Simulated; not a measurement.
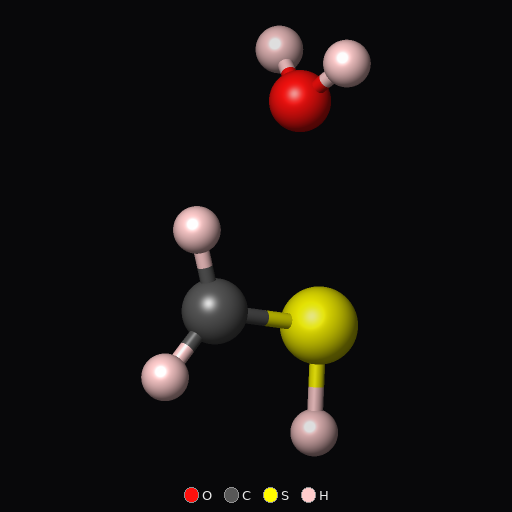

Ball-and-stick drawing of a structure.

Charge +1, singlet. The geometry was computed by an optimisation with PBE0-D4/def2-TZVP. No frequency run is at hand to confirm it as a minimum.

Count the atoms of each element.

Answer. CH₅OS⁺, 8 atoms: 1 carbon, 5 hydrogen, 1 oxygen and 1 sulfur. Judged by distances it falls into 2 fragments: H2O, CH3S.

What is the point group of this geometry?

Answer. Cs.

The PBE-D4/def2-TZVPP run behind this (8 atoms in its input) took 1.4 s on 2 threads of Arm Neoverse V1. The host was shared, and the program was a development build.
